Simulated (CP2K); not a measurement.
# Difluoromethane: bond lengths and angles

Difluoromethane (CH₂F₂), its geometry optimised with PBE in CP2K. Hydrogen atoms carry no label.

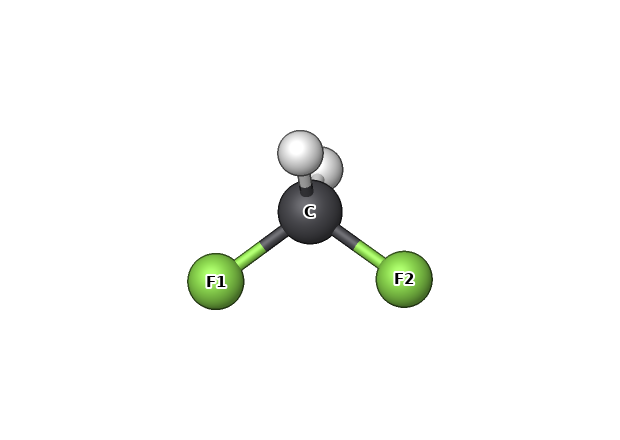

| bond | length (Å) |
| --- | --- |
| F1–C | 1.380 |
| C–F2 | 1.380 |

| angle | degrees |
| --- | --- |
| F1–C–F2 | 108.1 |

Cost of the run (CP2K, relaxation, PBE, CH2F2, 5 atoms, basis TZV2P-MOLOPT): 68 s of wall time on 2 threads of Arm Neoverse V1, shared host.
